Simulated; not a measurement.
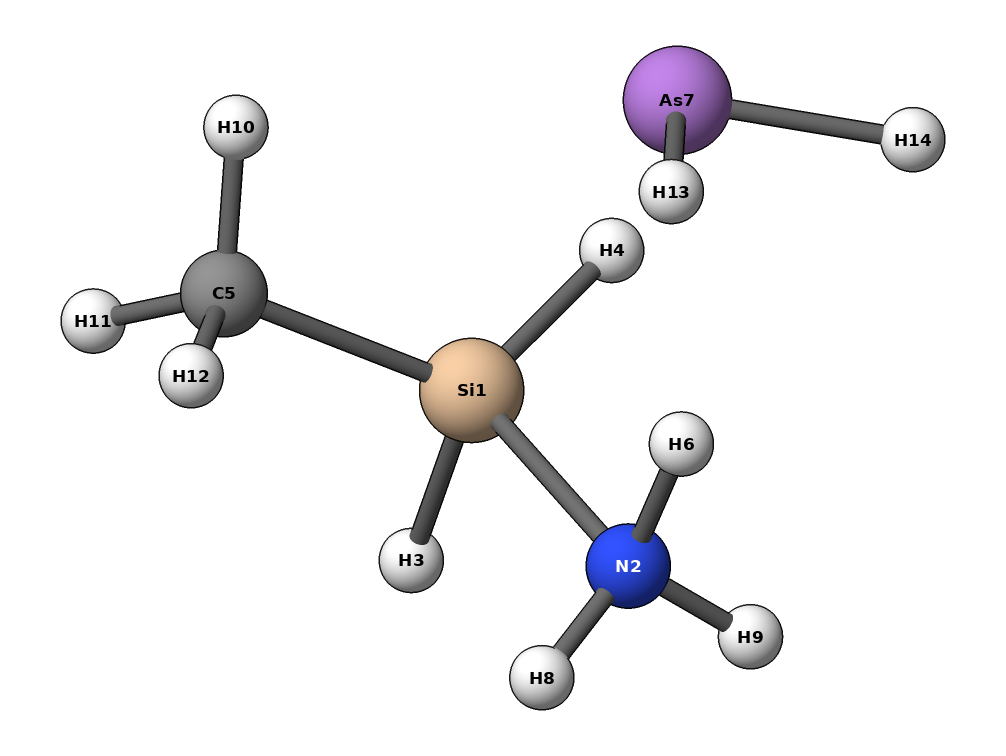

The questions are on Mulliken charges. The geometry was computed by a saddle-point search with PBE0-D4/def2-TZVP. Level of theory: RKS PBE0-D4/def2-TZVP.

Q: Which atom carries the highest charge (most positive or least negative)?

A: H8, H9 (0.26 e).

Q: And the lowest?

A: As7 (−0.61 e).

Give the Mulliken charges atom by atom.

```tsv
atom	value (e)
Si1	0.17
N2	−0.34
H3	−0.05
H4	0.04
C5	−0.45
H6	0.22
As7	−0.61
H8	0.26
H9	0.26
H10	0.18
H11	0.14
H12	0.13
H13	0.02
H14	0.02
```

Mulliken values depend strongly on the basis set and can even reverse the polarity of a bond.

The PBE0-D4/def2-TZVP vibrational analysis behind this (14 atoms in its input) took 2.2 min on 8 threads of Arm Neoverse V2. The host was shared, and the program was a development build.
